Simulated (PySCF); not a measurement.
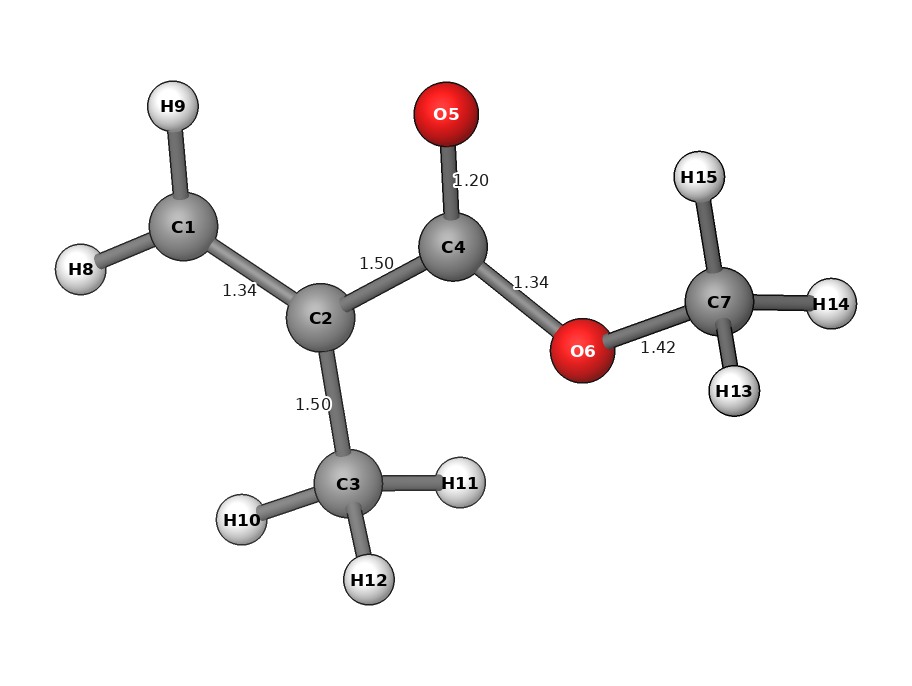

The numbers beside the sticks are distances in Å. Sticks don't show bond order. The geometry was computed by an optimisation with PBE0-D3(BJ)/def2-SVP. No frequency run is at hand to confirm it as a minimum.

**Assign a bond order to each marked bond.**

C1–C2 double; C2–C3 single; C2–C4 single; C4–O5 double; C4–O6 single; O6–C7 single.

**Give the structure as SMILES.**

C=C(C)C(=O)OC

The PBE0-D3(BJ)/def2-SVP geometry optimisation behind this (15 atoms in its input) took 50 s on one thread (processor not recorded).
